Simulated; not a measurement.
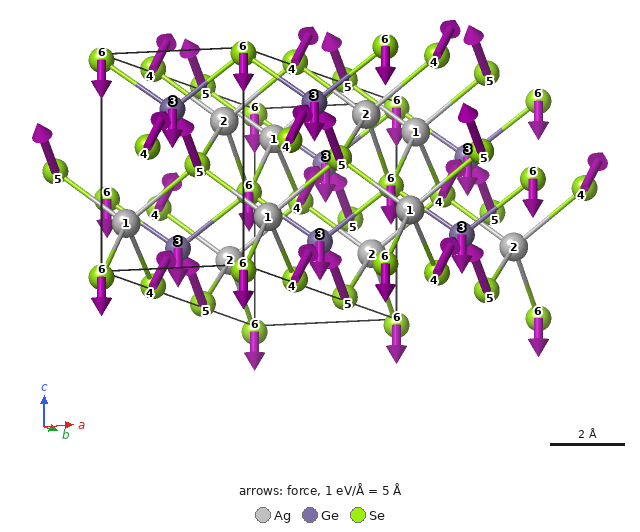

Starting geometry of solid Ag₂GeSe₃ (built on the Cu2GeS3-44 type type) with the computed forces as purple arrows. The picture is a ball-and-stick view of the conventional cell (2 times the calculation's cell), repeated 2 × 1 × 1 with one cell outlined, seen from a free direction. Lengths and directions refer to the drawn axes.

Theory: DFT, r2SCAN+rVV10, plane waves, PAW.

The input:
```yaml
crystal:
  lattice:
    - [-2.0617507905, 6.0912909913, 2.9878377752]
    - [2.0617507905, -6.0912909913, 2.9878377752]
    - [2.0617507905, 6.0912909913, -2.9878377752]
  atoms:
    - { symbol: Ag, position: [0.4225788401, 0.2609987734, 0.1615800668] }
    - { symbol: Ag, position: [0.0994187066, 0.2609987734, 0.8384199332] }
    - { symbol: Ge, position: [0.7313375038, 0.2313375038, 0.5] }
    - { symbol: Se, position: [0.3539271285, 0.0164212436, 0.3375058849] }
    - { symbol: Se, position: [0.6789153587, 0.0164212436, 0.6624941151] }
    - { symbol: Se, position: [-0.0271795477, -0.0271795477, 0.0] }
kpoints:
  mp_grid: { grid: [8, 8, 8] }
hamiltonian:
  xc: r2scan
  dispersion: rvv10
scf:
  occupations: { method: fermi_dirac, width: 0.03 }
relax:
  f_tol: 0.01
  cell: {}
  max_steps: 120
```

Launched with:
```bash
dft run input.yaml --threads 2 --pin off --max-ram 2211MiB --backend cpu --events-out ev --progress --plain --runs-dir out
```

Question: Is this structure relaxed? If not, where do the atoms go?

Answer: It isn't relaxed: the largest force vector, on Se atoms, is 0.37 eV/Å. The final displacements follow the starting forces only in part (cosine between the two patterns 0.67). The largest moves relative to the cell, 0.061 Å, are those of Se4 and Se5. Se4 goes roughly along +c. By element the largest moves are Se 0.061 Å, Ag 0.052 Å, Ge 0.042 Å. The volume changes by +1.0 %, with a 4.124 → 4.018 Å (−2.6 %), b 12.183 → 12.197 Å (+0.1 %), c 5.976 → 6.188 Å (+3.6 %). Near-neighbour distances that change, for instance: Ag1–Se5 2.565 → 2.608 Å, Ge3–Se4 2.360 → 2.325 Å, Ag1–Se4 2.594 → 2.626 Å, Ag1–Se6 2.615 → 2.632 Å. Among the angles between lasting bonds that change: Se4–Ag2–Se4 107.0° → 100.8°, Ag2–Se4–Ag2 107.0° → 100.8°, Ag1–Se6–Ag2 97.6° → 93.9°. The space group stays Imm2 (No. 44). Over 5 accepted moves (6 points after the start) the energy falls by 5.4 meV per atom. Largest force component: 0.29 eV/Å at the start, 0.0032 eV/Å at the end. Pressure: 0.55 GPa at the start and 0.00 GPa at the end. The SCF was repeated once at an unchanged geometry on a basis and grid sized afresh for the cell, which shifted the energy by 0.1 meV per atom at most. The run took 7.7 min on 2 threads of Arm Neoverse V2, on a shared host, peak memory 1.4 GiB.
